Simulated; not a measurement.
# 1T-SiTe2 monolayer in a perpendicular field

Aim: how the 1T-SiTe2 monolayer screens a field along its normal, and what the field does to its bands. A positive field points along +c.

Method: plane-wave DFT, PBE-D3(BJ), built-in PAW.

## (1) The structure

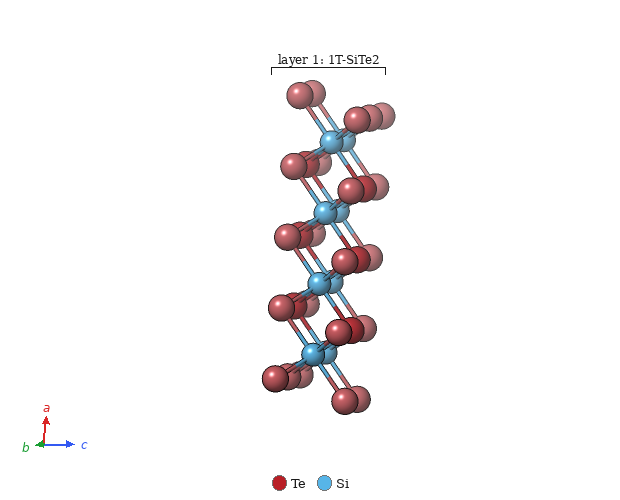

The starting structure, seen from the side, with the c axis across the page (tellurium red, silicon blue). 3×1×1 cells are drawn. Some periodic images of atoms are drawn too.

The cell holds 3 atoms: 2 Te and 1 Si. Its edges and angles: a = 3.423 Å, b = 3.423 Å, c = 36.421 Å, α = 90.0°, β = 90.0°, γ = 120.0°. Vacuum lies along c.

## (2) Relaxing the slab

The starting cell is a guess, so the in-plane lattice and the atoms are relaxed first, with the slab cut off from its images along the normal.

Input file input.yaml:

```yaml
crystal:
  lattice:
    - [3.422597, 0.0, 0.0]
    - [-1.7112985, 2.9640559489, 0.0]
    - [0.0, 0.0, 36.4206452122]
  atoms:
    - { symbol: Te, position: [0.6666666667, 0.3333333333, 0.462649684] }
    - { symbol: Si, position: [0.0, 0.0, 0.5] }
    - { symbol: Te, position: [0.3333333333, 0.6666666667, 0.537350316] }
  periodic: [true, true, false]
kpoints:
  mp_grid: { grid: [12, 12, 1] }
hamiltonian:
  xc: pbe
  dispersion: d3bj
scf:
  occupations: { method: fermi_dirac, width: 0.05 }
  convergence: { dr2_threshold: 1.0e-09 }
relax:
  f_tol: 0.004
  max_steps: 90
  cell: {}
output:
  write_potential: true
  write_density: true
  volumetric_format: npy
```

Started as:

```console
dft run input.yaml --threads 2 --pin off --max-ram 3072MiB --backend cpu --events-out ev --progress --plain --runs-dir out
```

Numbers of over 12 decimals in the logs are rounded to 6 here.

What it wrote:

```text
Warning: relax.cell: scf.convergence.dr2_threshold = 1e-9 eV is looser than the 1.85397116186e-10 eV advised for a relaxation that steers and ends on the stress (1e-10 eV for each atom of the cell: 3, times the square of relax.cell.stress_2d_tol = 0.05 N/m over 12.7 Å (the atoms' height at the walk's start and 5 Å past either face), 3.931e-2 GPa, over a crystal's default 0.05). What an SCF threshold leaves in a stress goes as its square root, and in the free energy as the threshold itself, and one threshold admits the most on a small cell: [figures from the program's tests cut] Set scf.convergence.dr2_threshold to 1.85397116186e-10 eV or tighter. [rest of the remark cut]
Engine: dft, x86_64-unknown-linux-gnu
Pseudopotentials: kind: paw
Pseudopotential: Te, paw, valence charge 16, recommended cutoff 420 eV (normal), Te.paw
Pseudopotential: Si, paw, valence charge 4, recommended cutoff 420 eV (normal), Si.paw
Functional definition: PBE
  parameter kappa = 0.804
  parameter beta = 0.066725
  exchange = pbe_x(kappa = kappa, mu = beta*pi^2/3)
  correlation = pbe_c(beta = beta)
Crystal: 3 atoms, lattice volume = 369.479 Å³
Basis set: ecut = 420 eV, 7201 PW (Γ), exchange–correlation on 48×48×500 points (8 copies of the dense FFT grid, shifted against one another)
Bands: 22, of which v1, the nominal top of the filled ones, is band 18 counted from 1 (17 counted from 0)
Symmetry: 12 space group operations
Space group: P-3m1 (ITA 164), of the structure as read, at distance tolerance 7.2e-5 Å
k-points: 19 of 144
Non-local potential: Te, projectors of the file, l = 0: 2, l = 1: 2, l = 2: 2, l = 3: 2
Non-local potential: Si, projectors of the file, l = 0: 2, l = 1: 2, l = 2: 2
PAW form: soft (Blöchl's): semilocal exchange-correlation on the pseudo side does not see the compensation charge
PAW one-centre angular grid: Te, 590 points (default); XC on 64 Gauss nodes
PAW one-centre angular grid: Si, 110 points (default); XC on 64 Gauss nodes
Initial density: superposition of atomic densities (neutral atoms: chi_scale 0, normalization atom), corrected by the library's trained network
Initial wavefunctions: pseudopotential atomic-orbital guess
Functional: x = pbe(κ = 0.804, μ = 0.219515), c = pbe(β = 0.066725)
SCF iter   1: F=—  HF=-14593.891609 eV  |F-HF|=—  |Δ(HF+E_count)|=         —  Δρ=1.45e-3  dr2=3.86e-2  ethr=1.77e-3  ⟨swp⟩=16.7  Hψ=3882  notcnv=0
preconditioner: auto → LDOS  [insulator: Δε(μ)=0.356 eV  Ē_g=9.993 eV  σ=0.050 eV  W_gap=0.56  n_scr=20 (ndim 8)  ℏωp=7.7 eV  f_vac=0.803  D(μ)=1.62/eV (n_scr^D=10)  ε∞_Penn≈1.6  β→1.0]
SCF iter   2: F=—  HF=-14593.889909 eV  |F-HF|=—  |Δ(HF+E_count)|=   1.70e-3  Δρ=1.43e-3  dr2=2.26e-2  ethr=1.07e-4  ⟨swp⟩=4.8  Hψ=1343  notcnv=0
SCF iter   3: F=—  HF=-14593.885654 eV  |F-HF|=—  |Δ(HF+E_count)|=   4.26e-3  Δρ=3.94e-4  dr2=8.58e-4  ethr=6.28e-5  ⟨swp⟩=3.7  Hψ=1089  notcnv=0
SCF iter   4: F=—  HF=-14593.885517 eV  |F-HF|=—  |Δ(HF+E_count)|=   1.36e-4  Δρ=8.21e-5  dr2=2.44e-5  ethr=2.38e-6  ⟨swp⟩=3.4  Hψ=969  notcnv=0
SCF iter   5: F=—  HF=-14593.885557 eV  |F-HF|=—  |Δ(HF+E_count)|=   3.96e-5  Δρ=2.47e-5  dr2=3.15e-6  ethr=6.77e-8  ⟨swp⟩=4.4  Hψ=1090  notcnv=0
SCF iter   6: F=—  HF=-14593.885509 eV  |F-HF|=—  |Δ(HF+E_count)|=   4.78e-5  Δρ=6.02e-6  dr2=1.27e-7  ethr=8.76e-9  ⟨swp⟩=3.7  Hψ=1017  notcnv=0
SCF iter   7: F=—  HF=-14593.885509 eV  |F-HF|=—  |Δ(HF+E_count)|=   2.22e-7  Δρ=1.26e-6  dr2=9.37e-9  ethr=3.53e-10  ⟨swp⟩=3.3  Hψ=989  notcnv=0
SCF iter   8: F=-14593.885509 eV  HF=-14593.885509 eV  |F-HF|=2.35e-9  |Δ(HF+E_count)|=   1.45e-8  Δρ=1.89e-7  dr2=1.29e-10  ethr=2.78e-12  ⟨swp⟩=14.6  Hψ=3743  notcnv=0
SCF 1 converged in 8 iterations: F = -14593.885509 eV  dr2 = 1.29e-10
  greatest PAW one-centre occupation: 0.998 electrons in one spin orbital (limit 2), on the Te atom at site 2 (counted from 0), in its partial waves of l = 2
relax step   1: F+E_penalty+E_count = -14593.88550925 eV  Δ(F+E_penalty+E_count) = +0.000e0 eV  max|allowed force component| = 6.160e0 eV/Å  Δτ_max = 0.0000 Å  P = +25.406 N/m  Ω = 369.479 Å³  fix = [c, alpha, beta]  reactions: c +0.000 N/m  (8 SCF iters, accepted)
Crystal: 3 atoms, lattice volume = 377.050 Å³
Basis set: ecut = 420 eV, 7315 PW (Γ), exchange–correlation on 48×48×500 points (8 copies of the dense FFT grid, shifted against one another)
Initial density: handed on by an earlier stage of this run
Initial wavefunctions: those handed on with the density
iter 1 solved again at ethr=2.61e-4 eV; its pass at ethr=3.10e-3 eV (dr2=9.41e-2 eV) is discarded
SCF iter   1: F=—  HF=-14595.699979 eV  |F-HF|=—  |Δ(HF+E_count)|=         —  Δρ=4.90e-3  dr2=9.63e-2  ethr=2.61e-4  ⟨swp⟩=2.7  Hψ=3925  notcnv=0
preconditioner: auto → LDOS  [metal: Δε(μ)=0.070 eV  Ē_g=9.366 eV  σ=0.050 eV  W_gap=0.33  n_scr=20 (ndim 8)  ℏωp=7.6 eV  f_vac=0.789  D(μ)=1.58/eV (n_scr^D=10)  β→1.0]
SCF iter   2: F=—  HF=-14595.676897 eV  |F-HF|=—  |Δ(HF+E_count)|=   2.31e-2  Δρ=1.49e-3  dr2=1.13e-2  ethr=2.61e-4  ⟨swp⟩=4.6  Hψ=1066  notcnv=0
SCF iter   3: F=—  HF=-14595.676426 eV  |F-HF|=—  |Δ(HF+E_count)|=   4.71e-4  Δρ=9.08e-4  dr2=3.86e-3  ethr=3.13e-5  ⟨swp⟩=3.2  Hψ=1031  notcnv=0
SCF iter   4: F=—  HF=-14595.675223 eV  |F-HF|=—  |Δ(HF+E_count)|=   1.20e-3  Δρ=2.28e-4  dr2=3.60e-4  ethr=1.07e-5  ⟨swp⟩=3.0  Hψ=980  notcnv=0
SCF iter   5: F=—  HF=-14595.675181 eV  |F-HF|=—  |Δ(HF+E_count)|=   4.23e-5  Δρ=4.72e-5  dr2=7.44e-6  ethr=9.99e-7  ⟨swp⟩=3.5  Hψ=986  notcnv=0
SCF iter   6: F=—  HF=-14595.675195 eV  |F-HF|=—  |Δ(HF+E_count)|=   1.37e-5  Δρ=1.31e-5  dr2=7.58e-7  ethr=2.07e-8  ⟨swp⟩=4.0  Hψ=990  notcnv=0
SCF iter   7: F=—  HF=-14595.675152 eV  |F-HF|=—  |Δ(HF+E_count)|=   4.25e-5  Δρ=3.01e-6  dr2=3.52e-8  ethr=2.11e-9  ⟨swp⟩=3.6  Hψ=1019  notcnv=0
SCF iter   8: F=—  HF=-14595.675152 eV  |F-HF|=—  |Δ(HF+E_count)|=   1.75e-7  Δρ=6.28e-7  dr2=1.56e-9  ethr=9.78e-11  ⟨swp⟩=3.4  Hψ=927  notcnv=0
SCF iter   9: F=-14595.675152 eV  HF=-14595.675152 eV  |F-HF|=1.78e-9  |Δ(HF+E_count)|=   1.00e-8  Δρ=1.33e-7  dr2=5.93e-11  ethr=2.78e-12  ⟨swp⟩=12.8  Hψ=3304  notcnv=0
SCF 2 converged in 9 iterations: F = -14595.675152 eV  dr2 = 5.93e-11
relax step   2: F+E_penalty+E_count = -14595.67515228 eV  Δ(F+E_penalty+E_count) = -1.790e0 eV  max|allowed force component| = 1.974e0 eV/Å  Δτ_max = 0.1950 Å  P = +14.605 N/m  Ω = 377.050 Å³  energy of the carried Pulay correction = -3.127e-4 eV  fix = [c, alpha, beta]  reactions: c +0.000 N/m  (9 SCF iters, accepted)
Crystal: 3 atoms, lattice volume = 414.395 Å³
[...]
SCF iter   2: F=—  HF=-14596.358036 eV  |F-HF|=—  |Δ(HF+E_count)|=   2.08e-2  Δρ=1.19e-3  dr2=1.46e-2  ethr=3.16e-4  ⟨swp⟩=5.2  Hψ=1005  notcnv=0
SCF iter   3: F=—  HF=-14596.356566 eV  |F-HF|=—  |Δ(HF+E_count)|=   1.47e-3  Δρ=6.34e-4  dr2=3.14e-3  ethr=4.05e-5  ⟨swp⟩=3.3  Hψ=991  notcnv=0
SCF iter   4: F=—  HF=-14596.355847 eV  |F-HF|=—  |Δ(HF+E_count)|=   7.19e-4  Δρ=1.12e-4  dr2=1.19e-4  ethr=8.72e-6  ⟨swp⟩=3.0  Hψ=873  notcnv=0
SCF iter   5: F=—  HF=-14596.355859 eV  |F-HF|=—  |Δ(HF+E_count)|=   1.18e-5  Δρ=2.96e-5  dr2=8.52e-6  ethr=3.30e-7  ⟨swp⟩=3.2  Hψ=861  notcnv=0
SCF iter   6: F=—  HF=-14596.355868 eV  |F-HF|=—  |Δ(HF+E_count)|=   9.29e-6  Δρ=4.73e-6  dr2=1.47e-7  ethr=2.37e-8  ⟨swp⟩=3.7  Hψ=956  notcnv=0
SCF iter   7: F=—  HF=-14596.355823 eV  |F-HF|=—  |Δ(HF+E_count)|=   4.49e-5  Δρ=1.21e-6  dr2=3.21e-9  ethr=4.08e-10  ⟨swp⟩=3.2  Hψ=952  notcnv=0
SCF iter   8: F=-14596.355823 eV  HF=-14596.355823 eV  |F-HF|=3.39e-9  |Δ(HF+E_count)|=   3.75e-8  Δρ=2.72e-7  dr2=5.39e-10  ethr=2.78e-12  ⟨swp⟩=13.0  Hψ=3416  notcnv=0
SCF 3 converged in 8 iterations: F = -14596.355823 eV  dr2 = 5.39e-10
relax step   3: F+E_penalty+E_count = -14596.35582305 eV  Δ(F+E_penalty+E_count) = -6.807e-1 eV  max|allowed force component| = 8.128e-1 eV/Å  Δτ_max = 0.0297 Å  P = +4.999 N/m  Ω = 414.395 Å³  energy of the carried Pulay correction = -1.767e-3 eV  fix = [c, alpha, beta]  reactions: c +0.000 N/m  (8 SCF iters, accepted)
[...]
relax step   4: F+E_penalty+E_count = -14596.49056950 eV  Δ(F+E_penalty+E_count) = -1.347e-1 eV  max|allowed force component| = 1.932e-1 eV/Å  Δτ_max = 0.0299 Å  P = +1.293 N/m  Ω = 434.645 Å³  energy of the carried Pulay correction = -2.500e-3 eV  fix = [c, alpha, beta]  reactions: c +0.000 N/m  (8 SCF iters, accepted)
[...]
relax step   5: F+E_penalty+E_count = -14596.50161062 eV  Δ(F+E_penalty+E_count) = -1.104e-2 eV  max|allowed force component| = 2.646e-2 eV/Å  Δτ_max = 0.0081 Å  P = +0.180 N/m  Ω = 442.306 Å³  energy of the carried Pulay correction = -2.767e-3 eV  fix = [c, alpha, beta]  reactions: c +0.000 N/m  (7 SCF iters, accepted)
[...]
relax step   6: F+E_penalty+E_count = -14596.50180445 eV  Δ(F+E_penalty+E_count) = -1.938e-4 eV  max|allowed force component| = 2.964e-3 eV/Å  Δτ_max = 0.0017 Å  P = +0.011 N/m  Ω = 443.495 Å³  energy of the carried Pulay correction = -2.809e-3 eV  fix = [c, alpha, beta]  reactions: c +0.000 N/m  (6 SCF iters, accepted)
[...]
relax step   7: F+E_penalty+E_count = -14596.50579452 eV  Δ(F+E_penalty+E_count) = -3.990e-3 eV  max|allowed force component| = 2.943e-3 eV/Å  Δτ_max = 0.0000 Å  P = +0.066 N/m  Ω = 443.495 Å³  fix = [c, alpha, beta]  reactions: c +0.000 N/m  stress off target by 6.59e-2 N/m on what of the cell is left free  SCF on the basis re-selected at this cell (its energy is not comparable with the rows above)  (5 SCF iters)
[...]
relax step   8: F+E_penalty+E_count = -14596.50581471 eV  Δ(F+E_penalty+E_count) = -2.019e-5 eV  max|allowed force component| = 1.855e-3 eV/Å  Δτ_max = 0.0007 Å  P = +0.006 N/m  Ω = 444.062 Å³  energy of the carried Pulay correction = -1.767e-5 eV  fix = [c, alpha, beta]  reactions: c +0.000 N/m  (5 SCF iters, accepted)
iter 1 solved again at ethr=1.32e-6 eV; its pass at ethr=3.10e-3 eV (dr2=4.75e-4 eV) is discarded
SCF iter   1: F=—  HF=-14596.505211 eV  |F-HF|=—  |Δ(HF+E_count)|=         —  Δρ=2.43e-5  dr2=5.74e-8  ethr=1.32e-6  ⟨swp⟩=5.1  Hψ=5002  notcnv=0
eigensolver tolerance schedule: the retry pair's looser diagonalisation over-reported the residual by 8269.00 of it (diagonalisation noise at an unbounded share of the residual, at the tolerance the schedule requests for it); recorded, not acted on — ethr = c·dr2/N_el stays at c = 1.0e-1
SCF iter   2: F=—  HF=-14596.505835 eV  |F-HF|=—  |Δ(HF+E_count)|=   6.24e-4  Δρ=7.52e-7  dr2=4.32e-9  ethr=1.60e-10  ⟨swp⟩=5.3  Hψ=1425  notcnv=0
SCF iter   3: F=-14596.505835 eV  HF=-14596.505835 eV  |F-HF|=5.26e-7  |Δ(HF+E_count)|=   5.22e-7  Δρ=3.34e-7  dr2=6.78e-10  ethr=2.78e-12  ⟨swp⟩=19.2  Hψ=3983  notcnv=0
SCF 9 converged in 3 iterations: F = -14596.505835 eV  dr2 = 6.78e-10
relax step   9: F+E_penalty+E_count = -14596.50583508 eV  Δ(F+E_penalty+E_count) = -2.037e-5 eV  max|allowed force component| = 1.856e-3 eV/Å  Δτ_max = 0.0000 Å  P = +0.005 N/m  Ω = 444.062 Å³  fix = [c, alpha, beta]  reactions: c +0.000 N/m  stress off target by 5.45e-3 N/m on what of the cell is left free  SCF on the basis re-selected at this cell (its energy is not comparable with the rows above)  (3 SCF iters)
basis re-selected at this cell: Δ(F+E_penalty+E_count) = -2.037e-5 eV, ΔP = -0.000 N/m vs the last step (what re-selecting the basis moved, of the pressure what is left beyond the Pulay correction that the steps carried, after the strain that the cell walked since its last selection, with what the two solves' SCF thresholds leave and, on support functions, any second-order correction that the steps lacked; it is no m [...]
WARN: The output density's exchange-correlation potential varies sharply where the density is thin. Do not read a vacuum level from v_tot or v_xc, or from such a field of the output density. On a cell that repeats whose density bears no net charge and no dipole along the vacuum's axis use v_es (v_loc + v_h of the components); under efield.dipole_correction with no amplitude use v_es + v_field, which holds any externa [...]
SCF converged after 3 iterations
Free energy (F): -14596.505835 eV
Harris-Foulkes:  -14596.505835 eV  (|F-HF|=5.26e-7)
Internal energy: -14596.493173 eV  (E = F + TS)
E sigma→0 (E₀):  -14596.499504 eV
Entropy (-TS):   -0.012662 eV (-4.221 meV/atom)
Fermi energy:    -4.735696 eV
--- Per-component energies (eV) ---
  E_band       = -989.437875
  E_kinetic    = 402.454837
  E_local      = -72217.880071  (includes V_loc(G=0)·N_el)
  E_nonlocal   = -595.778761
  E_hartree    = 36219.743846
  E_xc         = -303.969253
  E_vxc        = -255.317113  (∫ρ·V_xc dr)
  E_paw        = -9837.232424  (= ΣΔE_a)
  E_vpaw       = -762.405573  (= ΣTr[D̂ρ^β])
  E_aug_tail   = -0.000368  (compensation charges beyond the density's cutoff)
  E_ewald      = 31737.112649
  E_disp       = -0.943627  (pairwise vdW)
  E_smearing   = -0.012662  (= −TS)
  E_closure    = -0.000000  (closes the sum)
  Σ components = -14596.505835   (vs F -14596.505835, Δ=0.00e0)
--- Forces (eV/Å), atoms counted from 1 ---
  atom   1  Te     0.00000000     0.00000000     0.00185630
  atom   2  Si     0.00000000     0.00000000     0.00000000
  atom   3  Te    -0.00000000    -0.00000000    -0.00185630
  max |Σ_I F_I| component: 1.73e-18 eV/Å
--- 2D stress c σ (N/m, compression-positive) ---
        0.005451      -0.000000       0.000000
       -0.000000       0.005451      -0.000000
        0.000000      -0.000000       0.000000
  P = ½ c Tr σ = 0.0055 N/m
--- Band table (eV; the first three rows and the last of 19) ---
  k-point 0: bands = [... 14 lower, -5.2981, -5.2981, -4.7014, -4.7014, -3.3134, -1.5805, -1.4515, -1.4515]
  k-point 1: bands = [... 14 lower, -6.2496, -5.6768, -5.1851, -4.5350, -2.7790, -1.7497, -1.3384, -0.9987]
  k-point 2: bands = [... 14 lower, -6.6709, -6.2629, -6.1718, -4.5411, -3.0439, -1.5389, -0.9863, -0.4490]
  k-point 18: bands = [... 14 lower, -9.3329, -9.1840, -6.2603, -6.2603, -4.1821, -0.7508, -0.7508, -0.1982]
  the weakly bound empty levels are not read free of the cell's end (no_gap_told)
--- Relaxed structure (7 steps of the walk, 7 accepted, 2 SCFs on fresh bases) ---
  F+E_penalty+E_count = -14596.50583508 eV   max|allowed force component| = 1.856e-3 eV/Å   (the final SCF, on the basis selected at the relaxed cell)
  cell:  # Å, volume = 444.0617 Å³
    - [3.752170, 0.0, 0]
    - [-1.876085, 3.249474, 0]
    - [0, 0, 36.4206452122]
  atoms:
    - { symbol: Te, position: [0.666667, 0.333333, 0.455408] }
    - { symbol: Si, position: [0, 0, 0.5] }
    - { symbol: Te, position: [0.333333, 0.666667, 0.544592] }
```

It took 47 s on 2 threads of Intel Xeon Platinum 8488C (Sapphire Rapids), shared host; peak memory 0.73 GiB; 90 s of CPU time.

Relaxation path:

| step | energy less that of the first step (eV) | largest force component (eV/Å) | volume (Å³) |
| --- | --- | --- | --- |
| 1 | 0.0000 | 6.1598 | 369.48 |
| 2 | -1.7896 | 1.9741 | 377.05 |
| 3 | -2.4703 | 0.8128 | 414.39 |
| 4 | -2.6051 | 0.1932 | 434.65 |
| 5 | -2.6161 | 0.0265 | 442.31 |
| 6 | -2.6163 | 0.0030 | 443.49 |
| 7* | -2.6203 | 0.0029 | 443.49 |
| 8 | -2.6203 | 0.0019 | 444.06 |
| 9* | -2.6203 | 0.0019 | 444.06 |

Relaxation steps marked * repeat the geometry before them on a plane-wave basis chosen anew for their cell, so energy and pressure can jump there.

Forces are held to the 12 operations that the run works with; a distortion that breaks them can't arise in this run.

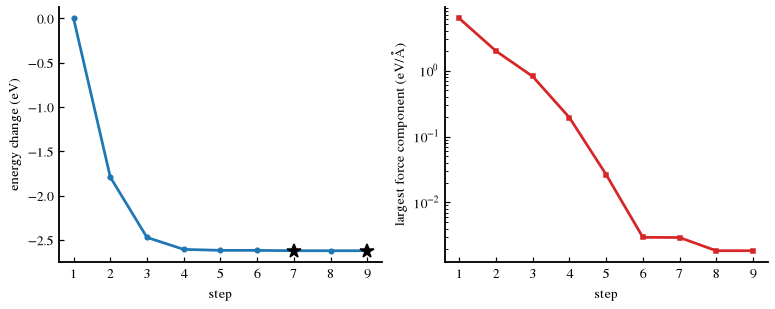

Energy and largest force along the relaxation. Stars mark steps on a basis chosen anew.

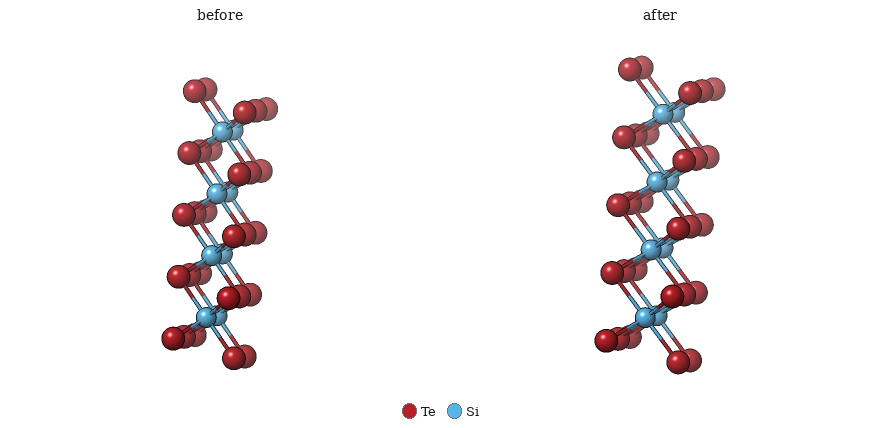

The structure before and after the relaxation, drawn at the same scale.

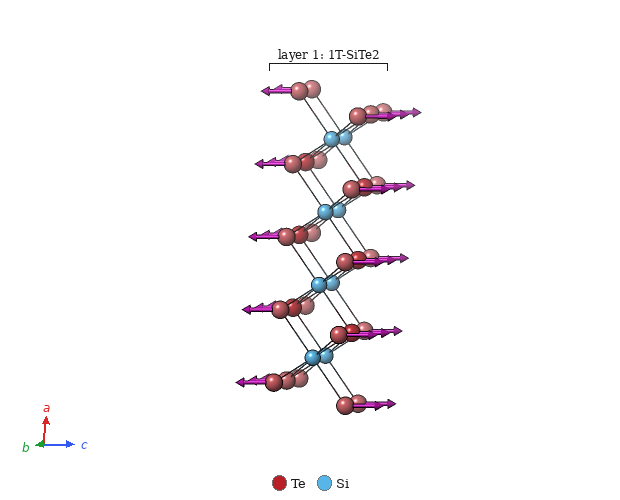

Displacements in the relaxation, exaggerated, measured against the changing cell; the longest in the cell stands for 0.26 Å. 3×1×1 cells are drawn. Some periodic images of atoms are drawn too.

| cell as run | before | after | change |
| --- | --- | --- | --- |
| a (Å) | 3.423 | 3.752 | +9.6 % |
| b (Å) | 3.423 | 3.752 | +9.6 % |

The atoms that moved most (Å, along periodic axes as changes of fractional coordinates times the final cell, across vacuum about the mean position):

| atom | dx | dy | dz | length |
| --- | --- | --- | --- | --- |
| Te1 | 0.000 | 0.000 | -0.264 | 0.264 |
| Te3 | 0.000 | 0.000 | 0.264 | 0.264 |

Final coordinates:

```xyz
3
Lattice="3.7522 0.0000 0.0000 -1.8761 3.2495 0.0000 0.0000 0.0000 36.4206" Properties=species:S:1:pos:R:3
Te    1.8761    1.0832   16.5862
Si    0.0000    0.0000   18.2103
Te    0.0000    2.1663   19.8344
```

Numbers from this step:

```yaml
energy_at_zero_smearing: -14596.4995 eV
```

The lattice constant a goes from 3.423 to 3.752 Å.

(Part 1 of 2 ends here.)

[Logs are printed without paths, hosts, clocks, repeated set-up lines and the standing remarks that a program may print on its own settings, such as how far it seeks lower states.]

[Hosts, paths, dates, database ids (printed as entryN), source tags and the programs' standing remarks are cut or masked in the printed files.]

[Maps of the electrostatic potential energy from the program leave out the sawtooth potential of an applied field or a dipole correction, so their vacuum need not be flat; planar profiles and work functions include it.]
